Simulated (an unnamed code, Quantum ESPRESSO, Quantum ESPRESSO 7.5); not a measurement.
## STM maps of Zr2CCl2 MXene, 1 layer

What would a tunnelling microscope show on Zr2CCl2 MXene, 1 layer at either bias?

Program: Quantum ESPRESSO 7.5. Level of theory: plane-wave DFT, LDA, GBRV ultrasoft pseudopotentials (geometry and cross-check by the unnamed code with PAW datasets; geometry under PBE). Results are calculated unless marked as measured.

**1. The structure**

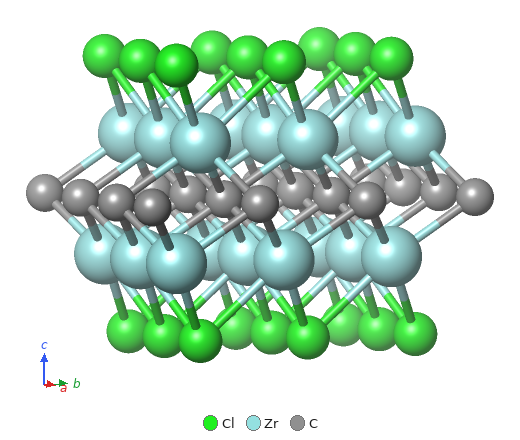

Start, viewed from the side, with the c axis up; chlorine green, zirconium light teal, carbon grey. 3×3×1 cells are drawn. Some periodic images of atoms are drawn too.

The cell holds 5 atoms: 2 Cl, 2 Zr and 1 C. Cell: a = 3.289 Å, b = 3.289 Å, c = 22.133 Å, α = 90.0°, β = 90.0°, γ = 120.0°. It derives from Zr2CCl2. Vacuum lies along c.

**2. Relaxation with the unnamed code**

The geometry comes first, from a plane-wave PAW code, so that the later runs on this slab share one structure.

The input, input.yaml:

```yaml
crystal:
  lattice:
    - [3.289, 0.0, 0.0]
    - [-1.6445, 2.848357553, 0.0]
    - [0.0, 0.0, 22.1328385145]
  atoms:
    - { symbol: Cl, position: [0.3333333333, 0.6666666667, 0.3614538639] }
    - { symbol: Zr, position: [0.6666666667, 0.3333333333, 0.4413653259] }
    - { symbol: C, position: [0.0, 0.0, 0.5] }
    - { symbol: Zr, position: [0.3333333333, 0.6666666667, 0.5586346741] }
    - { symbol: Cl, position: [0.6666666667, 0.3333333333, 0.6385461361] }
kpoints:
  mp_grid: { grid: [12, 12, 1] }
hamiltonian:
  xc: pbe
scf:
  occupations: { method: fermi_dirac, width: 0.05 }
  convergence: { dr2_threshold: 1.0e-08 }
relax:
  f_tol: 0.02
output:
  write_potential: true
  write_density: true
  volumetric_format: npy
```

Command:

```bash
dft run input.yaml --threads 4 --pin off --max-ram 8192MiB --backend cpu --events-out ev --progress --plain --runs-dir out
```

Numbers of over 12 decimals in the logs are rounded to 6 here.

Output:

```text
Engine: dft, aarch64-unknown-linux-gnu
Pseudopotentials: kind: paw
Pseudopotential: Cl, paw, valence charge 7, recommended cutoff 420 eV (normal), Cl.paw
Pseudopotential: Zr, paw, valence charge 12, recommended cutoff 420 eV (normal), Zr.paw
Pseudopotential: C, paw, valence charge 4, recommended cutoff 420 eV (normal), C.paw
Functional definition: PBE
  parameter kappa = 0.804
  parameter beta = 0.066725
  exchange = pbe_x(kappa = kappa, mu = beta*pi^2/3)
  correlation = pbe_c(beta = beta)
Crystal: 5 atoms, lattice volume = 207.346 Å³
Basis set: ecut = 420 eV, 4117 PW (Γ), exchange–correlation on 48×48×300 points (8 copies of the dense FFT grid, shifted against one another)
Bands: 26, of which v1, the nominal top of the filled ones, is band 21 counted from 1 (20 counted from 0)
Symmetry: 12 space group operations
Space group: P-3m1 (ITA 164), of the structure as read, at distance tolerance 5.9e-5 Å
k-points: 19 of 144
Non-local potential: Cl, projectors of the file, l = 0: 2, l = 1: 2, l = 2: 2
Non-local potential: Zr, projectors of the file, l = 0: 3, l = 1: 2, l = 2: 2, l = 3: 2
Non-local potential: C, projectors of the file, l = 0: 2, l = 1: 2, l = 2: 1
PAW form: soft (Blöchl's): semilocal exchange-correlation on the pseudo side does not see the compensation charge
PAW one-centre angular grid: Cl, 110 points (default); XC on 64 Gauss nodes
PAW one-centre angular grid: Zr, 590 points (default); XC on 64 Gauss nodes
PAW one-centre angular grid: C, 110 points (default); XC on 64 Gauss nodes
Initial density: superposition of atomic densities (neutral atoms: chi_scale 0, normalization atom), corrected by the library's trained network
Initial wavefunctions: pseudopotential atomic-orbital guess
Functional: x = pbe(κ = 0.804, μ = 0.219515), c = pbe(β = 0.066725)
SCF iter   1: F=—  HF=-10784.841167 eV  |F-HF|=—  |Δ(HF+E_count)|=         —  Δρ=3.09e-3  dr2=1.40e-1  ethr=1.77e-3  ⟨swp⟩=7.7  Hψ=2586  notcnv=0
preconditioner: auto → LDOS  [insulator: Δε(μ)=0.131 eV  Ē_g=9.122 eV  σ=0.050 eV  W_gap=0.53  n_scr=14 (ndim 8)  ℏωp=13.1 eV  f_vac=0.580  D(μ)=1.62/eV (n_scr^D=8)  ε∞_Penn≈3.1  β→1.0]
SCF iter   2: F=—  HF=-10784.826889 eV  |F-HF|=—  |Δ(HF+E_count)|=   1.43e-2  Δρ=2.83e-3  dr2=3.53e-2  ethr=3.32e-4  ⟨swp⟩=3.1  Hψ=991  notcnv=0  defer=5
SCF iter   3: F=—  HF=-10784.819418 eV  |F-HF|=—  |Δ(HF+E_count)|=   7.47e-3  Δρ=6.96e-4  dr2=1.98e-3  ethr=8.40e-5  ⟨swp⟩=2.0  Hψ=783  notcnv=0  defer=5
SCF iter   4: F=—  HF=-10784.819057 eV  |F-HF|=—  |Δ(HF+E_count)|=   3.61e-4  Δρ=1.60e-4  dr2=9.38e-5  ethr=4.72e-6  ⟨swp⟩=2.1  Hψ=723  notcnv=0  defer=5
SCF iter   5: F=—  HF=-10784.819062 eV  |F-HF|=—  |Δ(HF+E_count)|=   4.97e-6  Δρ=6.36e-5  dr2=7.95e-6  ethr=2.23e-7  ⟨swp⟩=2.8  Hψ=935  notcnv=0  defer=5
SCF iter   6: F=—  HF=-10784.818960 eV  |F-HF|=—  |Δ(HF+E_count)|=   1.02e-4  Δρ=1.56e-5  dr2=3.06e-7  ethr=1.89e-8  ⟨swp⟩=2.3  Hψ=760  notcnv=0  defer=5
SCF iter   7: F=—  HF=-10784.818960 eV  |F-HF|=—  |Δ(HF+E_count)|=   6.35e-7  Δρ=4.50e-6  dr2=2.87e-8  ethr=7.29e-10  ⟨swp⟩=2.1  Hψ=873  notcnv=0  defer=5
SCF iter   8: F=-10784.818961 eV  HF=-10784.818961 eV  |F-HF|=6.74e-9  |Δ(HF+E_count)|=   4.55e-8  Δρ=1.06e-6  dr2=1.16e-9  ethr=2.38e-11  ⟨swp⟩=9.7  Hψ=3538  notcnv=0
SCF 1 converged in 8 iterations: F = -10784.818961 eV  dr2 = 1.16e-9
  greatest PAW one-centre occupation: 0.996 electrons in one spin orbital (limit 2), on the Zr atom at site 3 (counted from 0), in its partial waves of l = 0
relax step   1: F+E_penalty+E_count = -10784.81896055 eV  Δ(F+E_penalty+E_count) = +0.000e0 eV  max|allowed force component| = 1.505e0 eV/Å  Δτ_max = 0.0000 Å  (8 SCF iters, accepted)
Initial density: handed on by an earlier stage of this run
Initial wavefunctions: those handed on with the density
iter 1 solved again at ethr=5.68e-4 eV; its pass at ethr=3.10e-3 eV (dr2=2.39e-1 eV) is discarded
SCF iter   1: F=—  HF=-10784.867119 eV  |F-HF|=—  |Δ(HF+E_count)|=         —  Δρ=8.75e-3  dr2=2.40e-1  ethr=5.68e-4  ⟨swp⟩=1.8  Hψ=2365  notcnv=0  defer=3
preconditioner: auto → LDOS  [insulator: Δε(μ)=0.115 eV  Ē_g=9.102 eV  σ=0.050 eV  W_gap=0.50  n_scr=14 (ndim 8)  ℏωp=13.1 eV  f_vac=0.583  D(μ)=1.04/eV (n_scr^D=6)  ε∞_Penn≈3.1  β→1.0]
SCF iter   2: F=—  HF=-10784.933123 eV  |F-HF|=—  |Δ(HF+E_count)|=   6.60e-2  Δρ=1.21e-2  dr2=5.11e-1  ethr=5.68e-4  ⟨swp⟩=4.2  Hψ=1113  notcnv=0  defer=3
SCF iter   3: F=—  HF=-10784.816209 eV  |F-HF|=—  |Δ(HF+E_count)|=   1.17e-1  Δρ=3.10e-3  dr2=3.16e-2  ethr=5.68e-4  ⟨swp⟩=2.1  Hψ=947  notcnv=0  defer=5
SCF iter   4: F=—  HF=-10784.809127 eV  |F-HF|=—  |Δ(HF+E_count)|=   7.08e-3  Δρ=3.39e-4  dr2=8.33e-4  ethr=7.54e-5  ⟨swp⟩=2.0  Hψ=774  notcnv=0  defer=5
SCF iter   5: F=—  HF=-10784.808970 eV  |F-HF|=—  |Δ(HF+E_count)|=   1.57e-4  Δρ=1.54e-4  dr2=9.39e-5  ethr=1.98e-6  ⟨swp⟩=3.2  Hψ=1009  notcnv=0  defer=5
SCF iter   6: F=—  HF=-10784.809012 eV  |F-HF|=—  |Δ(HF+E_count)|=   4.20e-5  Δρ=4.46e-5  dr2=4.50e-6  ethr=2.24e-7  ⟨swp⟩=2.0  Hψ=670  notcnv=0  defer=5
SCF iter   7: F=—  HF=-10784.808902 eV  |F-HF|=—  |Δ(HF+E_count)|=   1.10e-4  Δρ=1.07e-5  dr2=2.18e-7  ethr=1.07e-8  ⟨swp⟩=2.1  Hψ=862  notcnv=0  defer=5
SCF iter   8: F=—  HF=-10784.808902 eV  |F-HF|=—  |Δ(HF+E_count)|=   2.98e-8  Δρ=2.65e-6  dr2=1.06e-8  ethr=5.18e-10  ⟨swp⟩=2.1  Hψ=857  notcnv=0  defer=5
SCF iter   9: F=-10784.808902 eV  HF=-10784.808902 eV  |F-HF|=4.98e-9  |Δ(HF+E_count)|=   4.28e-8  Δρ=6.50e-7  dr2=7.20e-10  ethr=2.38e-11  ⟨swp⟩=9.8  Hψ=3502  notcnv=0
SCF 2 converged in 9 iterations: F = -10784.808902 eV  dr2 = 7.20e-10
relax step   2: F+E_penalty+E_count = -10784.80890221 eV  Δ(F+E_penalty+E_count) = +1.006e-2 eV  max|allowed force component| = 1.752e0 eV/Å  Δτ_max = 0.1142 Å  (9 SCF iters, rejected (line search))
SCF iter   1: F=—  HF=-10784.925156 eV  |F-HF|=—  |Δ(HF+E_count)|=         —  Δρ=5.18e-3  dr2=7.69e-2  ethr=2.09e-3  ⟨swp⟩=4.3  Hψ=1328  notcnv=0  defer=5
preconditioner: auto → LDOS  [metal: Δε(μ)=0.012 eV  Ē_g=9.028 eV  σ=0.050 eV  W_gap=0.06  n_scr=14 (ndim 8)  ℏωp=13.1 eV  f_vac=0.580  D(μ)=2.07/eV (n_scr^D=8)  β→1.0]
SCF iter   2: F=—  HF=-10784.915124 eV  |F-HF|=—  |Δ(HF+E_count)|=   1.00e-2  Δρ=3.49e-3  dr2=3.70e-2  ethr=1.83e-4  ⟨swp⟩=2.6  Hψ=972  notcnv=0  defer=6
SCF iter   3: F=—  HF=-10784.907444 eV  |F-HF|=—  |Δ(HF+E_count)|=   7.68e-3  Δρ=6.55e-4  dr2=1.42e-3  ethr=8.81e-5  ⟨swp⟩=2.1  Hψ=786  notcnv=0  defer=6
SCF iter   4: F=—  HF=-10784.907248 eV  |F-HF|=—  |Δ(HF+E_count)|=   1.97e-4  Δρ=1.91e-4  dr2=9.91e-5  ethr=3.38e-6  ⟨swp⟩=2.8  Hψ=827  notcnv=0  defer=6
SCF iter   5: F=—  HF=-10784.907243 eV  |F-HF|=—  |Δ(HF+E_count)|=   5.06e-6  Δρ=5.41e-5  dr2=4.85e-6  ethr=2.36e-7  ⟨swp⟩=2.4  Hψ=805  notcnv=0  defer=6
SCF iter   6: F=—  HF=-10784.907127 eV  |F-HF|=—  |Δ(HF+E_count)|=   1.15e-4  Δρ=1.45e-5  dr2=2.84e-7  ethr=1.15e-8  ⟨swp⟩=2.5  Hψ=911  notcnv=0  defer=6
SCF iter   7: F=—  HF=-10784.907128 eV  |F-HF|=—  |Δ(HF+E_count)|=   4.33e-7  Δρ=2.88e-6  dr2=1.86e-8  ethr=6.76e-10  ⟨swp⟩=2.2  Hψ=821  notcnv=0  defer=6
SCF iter   8: F=-10784.907128 eV  HF=-10784.907128 eV  |F-HF|=8.98e-9  |Δ(HF+E_count)|=   1.57e-8  Δρ=7.68e-7  dr2=9.00e-10  ethr=2.38e-11  ⟨swp⟩=9.8  Hψ=3604  notcnv=0
SCF 3 converged in 8 iterations: F = -10784.907128 eV  dr2 = 9.00e-10
relax step   3: F+E_penalty+E_count = -10784.90712787 eV  Δ(F+E_penalty+E_count) = -8.817e-2 eV  max|allowed force component| = 8.708e-2 eV/Å  Δτ_max = 0.0464 Å  (8 SCF iters, accepted)
SCF iter   1: F=—  HF=-10784.908036 eV  |F-HF|=—  |Δ(HF+E_count)|=         —  Δρ=3.80e-4  dr2=1.19e-3  ethr=3.59e-5  ⟨swp⟩=2.2  Hψ=974  notcnv=0  defer=6
preconditioner: auto → LDOS  [metal: Δε(μ)=0.023 eV  Ē_g=9.056 eV  σ=0.050 eV  W_gap=0.11  n_scr=14 (ndim 8)  ℏωp=13.1 eV  f_vac=0.579  D(μ)=1.96/eV (n_scr^D=8)  β→1.0]
SCF iter   2: F=—  HF=-10784.907913 eV  |F-HF|=—  |Δ(HF+E_count)|=   1.22e-4  Δρ=2.83e-4  dr2=4.04e-4  ethr=2.82e-6  ⟨swp⟩=2.0  Hψ=834  notcnv=0  defer=6
SCF iter   3: F=—  HF=-10784.907835 eV  |F-HF|=—  |Δ(HF+E_count)|=   7.82e-5  Δρ=8.69e-5  dr2=3.30e-5  ethr=9.61e-7  ⟨swp⟩=2.6  Hψ=824  notcnv=0  defer=6
SCF iter   4: F=—  HF=-10784.907819 eV  |F-HF|=—  |Δ(HF+E_count)|=   1.61e-5  Δρ=1.85e-5  dr2=1.14e-6  ethr=7.85e-8  ⟨swp⟩=2.6  Hψ=736  notcnv=0  defer=6
SCF iter   5: F=—  HF=-10784.907704 eV  |F-HF|=—  |Δ(HF+E_count)|=   1.14e-4  Δρ=4.93e-6  dr2=4.71e-8  ethr=2.72e-9  ⟨swp⟩=2.2  Hψ=812  notcnv=0  defer=6
SCF iter   6: F=-10784.907704 eV  HF=-10784.907704 eV  |F-HF|=2.09e-8  |Δ(HF+E_count)|=   5.99e-8  Δρ=1.37e-6  dr2=2.75e-9  ethr=2.38e-11  ⟨swp⟩=10.4  Hψ=3818  notcnv=0
SCF 4 converged in 6 iterations: F = -10784.907704 eV  dr2 = 2.75e-9
relax step   4: F+E_penalty+E_count = -10784.90770434 eV  Δ(F+E_penalty+E_count) = -5.765e-4 eV  max|allowed force component| = 1.713e-2 eV/Å  Δτ_max = 0.0097 Å  (6 SCF iters, accepted)
NSCF: frozen V_eff on 19 k-points
the band table was solved once a step of the walk had ended and its energy, with any forces and stress, was formed, with the checks that follow a solve (2834 applications of the Hamiltonian). They found nothing against the state; the energy, forces and stress were not computed again (output.eigenvalues in the input reference)
WARN: The input density's exchange-correlation potential varies sharply where the density is thin. Do not read a vacuum level from v_tot or v_xc, or from such a field of the output density. On a cell that repeats whose density bears no net charge and no dipole along the vacuum's axis use v_es (v_loc + v_h of the components); under efield.dipole_correction with no amplitude use v_es + v_field, which holds any external [...]
SCF converged after 6 iterations
Free energy (F): -10784.907704 eV
Harris-Foulkes:  -10784.907704 eV  (|F-HF|=2.09e-8)
Internal energy: -10784.892110 eV  (E = F + TS)
E sigma→0 (E₀):  -10784.899907 eV
Entropy (-TS):   -0.015595 eV (-3.119 meV/atom)
Fermi energy:    2.386584 eV
--- Per-component energies (eV) ---
  E_band       = -597.427983
  E_kinetic    = 1087.109960
  E_local      = -30220.492609  (includes V_loc(G=0)·N_el)
  E_nonlocal   = 241.400511
  E_hartree    = 14573.484920
  E_xc         = -590.986007
  E_vxc        = -692.754883  (∫ρ·V_xc dr)
  E_paw        = -7324.836531  (= ΣΔE_a)
  E_vpaw       = -159.659087  (= ΣTr[D̂ρ^β])
  E_aug_tail   = 0.000235  (compensation charges beyond the density's cutoff)
  E_ewald      = 11449.427412
  E_smearing   = -0.015595  (= −TS)
  E_closure    = -0.000000  (closes the sum)
  Σ components = -10784.907704   (vs F -10784.907704, Δ=0.00e0)
--- Forces (eV/Å), atoms counted from 1 ---
  atom   1  Cl    -0.00000000    -0.00000000     0.01713417
  atom   2  Zr    -0.00000000     0.00000000    -0.00324566
  atom   3  C     -0.00000000     0.00000000     0.00000000
  atom   4  Zr    -0.00000000    -0.00000000     0.00324566
  atom   5  Cl     0.00000000     0.00000000    -0.01713417
  max |Σ_I F_I| component: 1.39e-17 eV/Å
--- Band table (eV; the first three rows and the last of 19) ---
  k-point 0: bands = [... 17 lower, -1.2238, -0.0538, -0.0538, 2.3098, 2.7137, 2.7137, 4.6807, 4.6807, ... 1 higher]
  k-point 1: bands = [... 17 lower, -1.2736, -0.3859, -0.1384, 2.2987, 2.5657, 2.8711, 4.4032, 4.6661, ... 1 higher]
  k-point 2: bands = [... 17 lower, -1.3452, -0.8974, -0.2839, 1.7247, 2.8310, 3.3101, 4.1483, 4.7519, ... 1 higher]
  k-point 18: bands = [... 17 lower, -1.3970, -1.3970, -0.7810, 2.9389, 3.6804, 3.6804, 4.6222, 5.6576, ... 1 higher]
--- Relaxed structure (4 steps of the walk, 3 accepted, 0 SCFs on fresh bases) ---
  F+E_penalty+E_count = -10784.90770434 eV   max|allowed force component| = 1.713e-2 eV/Å
  atoms:
    - { symbol: Cl, position: [0.333333, 0.666667, 0.360007] }
    - { symbol: Zr, position: [0.666667, 0.333333, 0.443483] }
    - { symbol: C, position: [0, 0, 0.500000] }
    - { symbol: Zr, position: [0.333333, 0.666667, 0.556517] }
    - { symbol: Cl, position: [0.666667, 0.333333, 0.639993] }
```

Run time: 5.6 s. Hardware: 4 threads of Arm Neoverse V2, shared host; peak memory 0.56 GiB; 21 s of CPU time.

Relaxation path:

```tsv
step	energy less that of the first step (eV)	largest force component (eV/Å)
1	0.0000	1.5047
2	0.0101	1.7519
3	-0.0882	0.0871
4	-0.0887	0.0171
```

Relaxation step 2 was tried and not accepted.

Forces are held to the 12 operations that the run works with; a distortion that breaks them can't arise in this run.

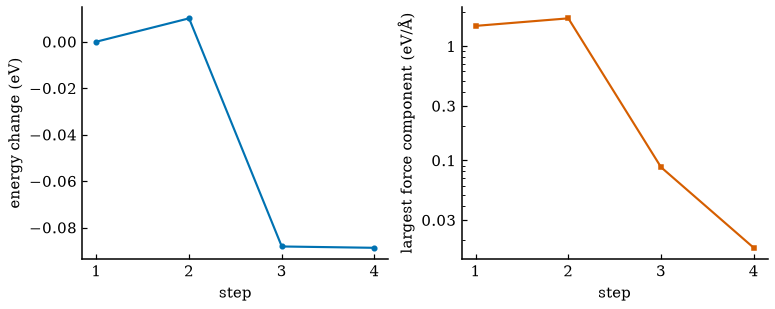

Energy and largest force along the relaxation.

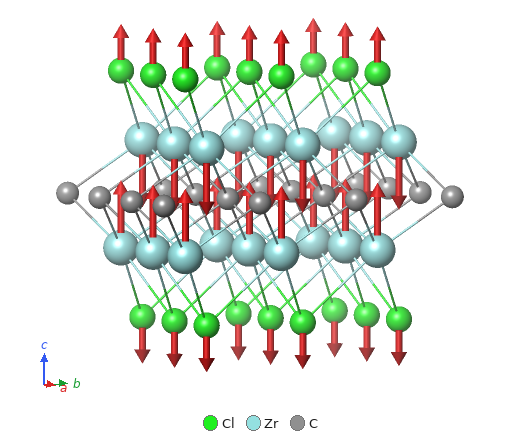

Displacements in the relaxation, exaggerated; the longest in the cell stands for 0.05 Å. 3×3×1 cells are drawn. Some periodic images of atoms are drawn too.

The atoms that moved most (Å):

```tsv
atom	dx	dy	dz	length
Zr2	0.000	0.000	0.047	0.047
Zr4	0.000	0.000	-0.047	0.047
Cl5	0.000	0.000	0.032	0.032
Cl1	0.000	0.000	-0.032	0.032
```

Final coordinates:

```xyz
5
Lattice="3.2890 0.0000 0.0000 -1.6445 2.8484 0.0000 0.0000 0.0000 22.1328" Properties=species:S:1:pos:R:3
Cl    0.0000    1.8989    7.9680
Zr    1.6445    0.9495    9.8155
C     0.0000    0.0000   11.0664
Zr    0.0000    1.8989   12.3173
Cl    1.6445    0.9495   14.1649
```

The relaxation lowers the energy by 18 meV an atom.

Read from the output:

| Property | Result |
| --- | --- |
| free energy | -10784.9077 eV |
| energy at zero smearing | -10784.8999 eV |
| smearing term TS | 0.01559 eV |
| Fermi energy | 2.387 eV |
| symmetry operations | 12 |

[end of part 1 of 4]

[Logs are printed without paths, hosts, clocks, repeated set-up lines and the standing remarks that a program may print on its own settings, such as how far it seeks lower states.]

[Hosts, paths, dates, database ids (printed as entryN), source tags and the programs' standing remarks are cut or masked in the printed files.]

[Maps of the electrostatic potential energy from the unnamed code leave out the sawtooth potential of an applied field or a dipole correction, so their vacuum need not be flat; planar profiles and work functions include it.]
